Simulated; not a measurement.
```sh
dft run in.yaml --threads 4 --pin off --events-out ev --progress --plain --max-ram 9574MiB
```

```yaml
crystal:
  periodic: [false, false, false]
  atoms:
    - {symbol: Br, position_ang: [-0.840688, -2.017856, 0.399602]}
    - {symbol: C, position_ang: [-0.120920, -0.297402, -0.245645]}
    - {symbol: F, position_ang: [-0.115531, -0.316325, -1.601593]}
    - {symbol: Cl, position_ang: [0.958382, 2.338293, 1.160677]}
    - {symbol: H, position_ang: [0.883983, -0.195296, 0.151529]}
    - {symbol: H, position_ang: [-0.765128, 0.488587, 0.135431]}
basis:
  gaussian: {orbitals: def2-TZVPD}
total_charge: -1
hamiltonian: {xc: pbe0, dispersion: d4}
phonons: {temperatures: {t_min: 298.15, t_max: 900, t_step: 200}}
```

The computed geometry is a stationary point of PBE0-D4/def2-TZVPD, a saddle point of order 1.

What structure does this define?

Formula CH₂BrClF⁻. Judged by distances it falls into 2 fragments: CH2BrF, Cl. This geometry has Cs symmetry. Coordination: 1 C tetrahedral.

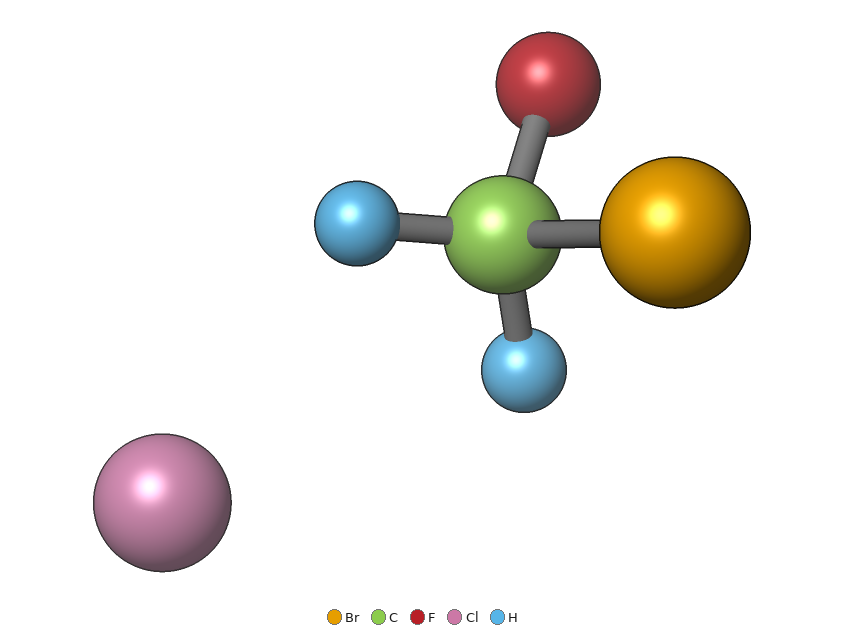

The PBE0-D4/def2-TZVPD vibrational analysis behind this (6 atoms in its input) took 66 s on 4 threads of virtual AMD Turin. The host was shared, so the time is rough. The program was a development build.
